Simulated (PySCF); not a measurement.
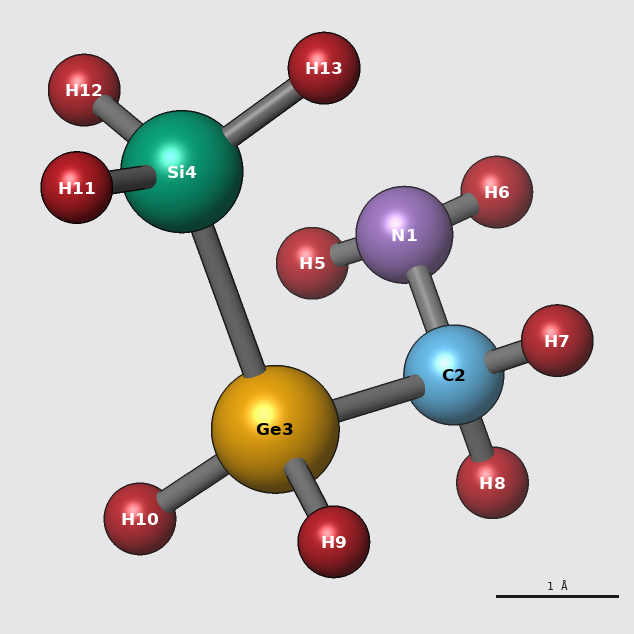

Numbered structure. The geometry was computed by an optimisation with PBE0-D3(BJ)/def2-SVP. No frequency run is at hand to confirm it as a minimum.

Give the bond lengths.

| bond | length (Å) |
| --- | --- |
| N1–C2 | 1.452 |
| N1–H5 | 1.018 |
| N1–H6 | 1.018 |
| C2–Ge3 | 1.973 |
| C2–H7 | 1.102 |
| C2–H8 | 1.109 |
| Ge3–Si4 | 2.381 |
| Ge3–H9 | 1.543 |
| Ge3–H10 | 1.547 |
| Si4–H11 | 1.498 |
| Si4–H12 | 1.494 |
| Si4–H13 | 1.495 |

The PBE0-D3(BJ)/def2-SVP geometry optimisation behind this (13 atoms in its input) took 74 s of wall time on one thread of Arm Neoverse V2, with a peak memory of 0.53 GiB. The host was shared with other jobs, which can slow a run.
